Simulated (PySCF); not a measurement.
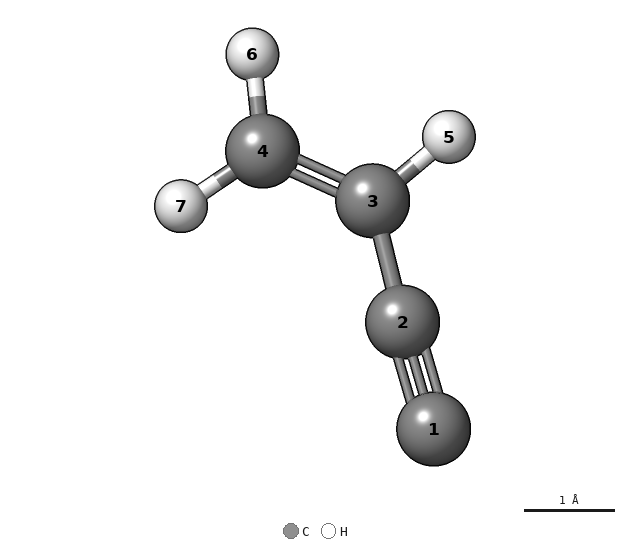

The species has charge −1 and is a spin singlet. The geometry was computed by an optimisation with PBE0-D3(BJ)/def2-SVP. No frequency run is at hand to confirm it as a minimum.

Give the bond lengths.

```json
{"bond": "C1–C2", "length (Å)": "1.257", "order": "triple"}
{"bond": "C2–C3", "length (Å)": "1.412", "order": "single"}
{"bond": "C3–C4", "length (Å)": "1.357", "order": "double"}
{"bond": "C3–H5", "length (Å)": "1.107", "order": "single"}
{"bond": "C4–H6", "length (Å)": "1.096", "order": "single"}
{"bond": "C4–H7", "length (Å)": "1.094", "order": "single"}
```

The PBE0-D3(BJ)/def2-SVP geometry optimisation behind this (7 atoms in its input) took 6.5 s (wall time) on one thread (processor not recorded).
